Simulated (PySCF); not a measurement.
# PH (SMILES [PH]) at U-wB97X/cc-pVTZ

Aim: the energy change on altering one bond length of PH at U-wB97X/cc-pVTZ, from 2 runs. Input form: a Python script.

The results are computed with PySCF 2.14.0.

6 further runs of the same task are left out: 6 set aside as unsound or not needed. Runs told in other sessions of the task aren't counted.

## Step 1: The molecule

PH has 2 atoms, charge 0, and is taken as a triplet. SMILES: `[PH]`. Geometry: relaxed at GFN2-xTB.

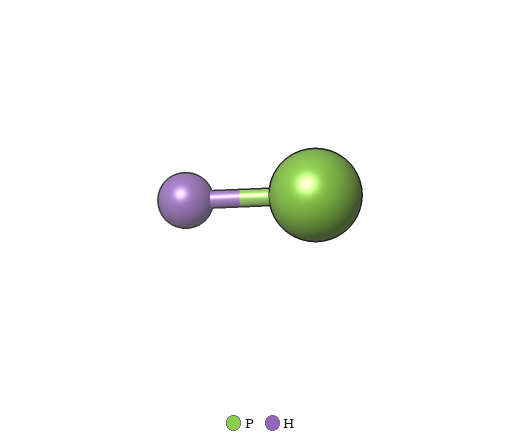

The structure, seen from a chosen angle (phosphorus green, hydrogen purple).

## Step 2: The energy at U-wB97X/cc-pVTZ

File run.py:

```python
from pyscf import gto, dft

mol = gto.M(
    atom='''
P    0.000000   0.000000   0.000000
H    0.000000   0.000000   1.399070
''',
    spin=2,
    charge=0,
    basis='cc-pvtz',
    max_memory=1860,
    verbose=3,
)

myscf = dft.UKS(mol, xc='wb97x')
myscf.conv_tol = 1e-10
myscf.grids.level = 5
myscf.kernel()
if not myscf.converged:
    myscf = myscf.newton().run(myscf.mo_coeff, myscf.mo_occ)

e_tot = myscf.e_tot
print(f'total energy: {e_tot:.8f} hartree')
```

The run is started by

```sh
$ OMP_NUM_THREADS=1 python run.py
```

Output:

```text
WARN: HOMO -0.204165085424541 >= LUMO -0.204165085424549

converged SCF energy = -341.879374070075  <S^2> = 2.0072665  2S+1 = 3.0048404
total energy: -341.87937407 hartree
```

It took 4.5 s on 1 thread of Arm Neoverse V1, shared host; peak memory 0.26 GiB.

## Step 3: The distorted shape

File input.xyz:

```xyz
2
HP
P      0.000000     0.000000    -0.209830
H      0.000000     0.000000     1.399070
```

File calc.py:

```python
from pyscf import gto, dft

mol = gto.M(
    atom='input.xyz',
    basis='cc-pvtz',
    verbose=3,
    spin=2,
    max_memory=1860,
)

mf = dft.UKS(mol)
mf.xc = 'wb97x'
mf.conv_tol = 1e-10
mf.grids.level = 5
mf.kernel()
if not mf.converged:
    mf = mf.newton().run(mf.mo_coeff, mf.mo_occ)

e_final = mf.e_tot
print('E = %.10f Eh' % e_final)
```

The run is started by

```sh
$ OMP_NUM_THREADS=1 python calc.py
```

Output:

```text
WARN: HOMO -0.199631926314532 >= LUMO -0.19963192631454

converged SCF energy = -341.869743792111  <S^2> = 2.0078515  2S+1 = 3.0052298
E = -341.8697437921 Eh
```

Wall time 4.8 s (1 thread of Arm Neoverse V1, shared host); peak memory 0.26 GiB.

## Step 4: What came out

Level: U-wB97X/cc-pVTZ.

```
                                                         quantity          value
                                        first shape: total energy  -341.87937 Eh
                                       first shape: dipole moment         0.58 D
                  first shape: HOMO energy (highest over α and β)       -9.63 eV
                   first shape: LUMO energy (lowest over α and β)       -1.07 eV
                                                first shape: ⟨S²⟩          2.007
                                    distorted shape: total energy  -341.86974 Eh
                                   distorted shape: dipole moment         0.27 D
              distorted shape: HOMO energy (highest over α and β)       -9.68 eV
               distorted shape: LUMO energy (lowest over α and β)       -1.11 eV
                                            distorted shape: ⟨S²⟩          2.008
energy change with the P1–H2 bond stretched from 1.399 to 1.609 Å       0.262 eV
```

In words: With the P1–H2 bond stretched from 1.399 to 1.609 Å the energy rises by 0.26 eV (25.3 kJ/mol). The first shape isn't relaxed at this level, so the change isn't measured from a minimum.
